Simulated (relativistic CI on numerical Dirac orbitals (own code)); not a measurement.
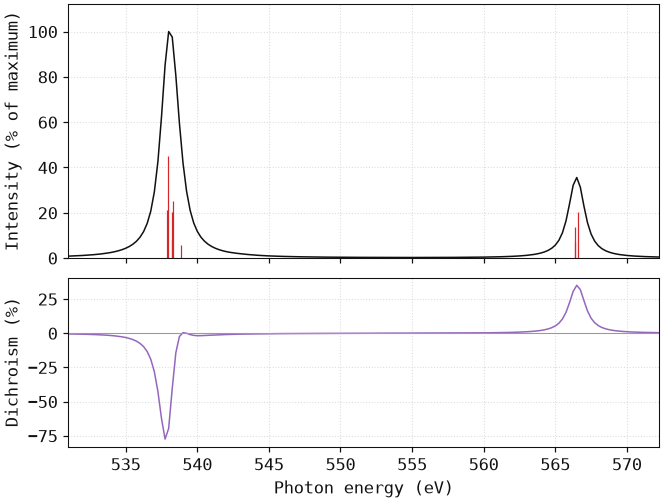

M₂,₃ X-ray absorption of Pd²⁺, [Kr] 4d⁸, in a field of Oh symmetry with 10Dq = 40,250 cm⁻¹. Sticks are the strongest transitions, on a scale of their own. Multiplet model: relativistic Dirac–Coulomb–Breit theory, one configuration a step, Slater integrals scaled by 0.8, 80 K, Voigt broadening (Lorentzian 1.2 eV, Gaussian 0.4 eV full widths), computed with a radial Dirac CI code. Dichroism is for the ground state at zero temperature, magnetised by an exchange field of 10 meV on Sz.

Question: Describe the spectrum.

Answer: The main maxima lie at 538.1 eV (100) and 566.5 eV (36), heights in % of the largest; the centroid is at 545.1 eV. The lower edge holds 0.75 of the intensity (branching ratio, edges parted at 555 eV), and the core spin-orbit splitting of the orbitals is 28.3 eV. The ground state has S = 1.00. The circular dichroism (Δm = −1 less Δm = +1) is largest at 537.8 eV, −77 % of the isotropic maximum; its integrals over the lower and upper edge are −0.133 and 0.081 of the sum over the three polarisations. The magnetised ground state has ⟨Lz⟩ = −0.14 and ⟨Sz⟩ = −1.00.

Note: free-ion energies, so absolute edge positions are off by a few eV from solids.
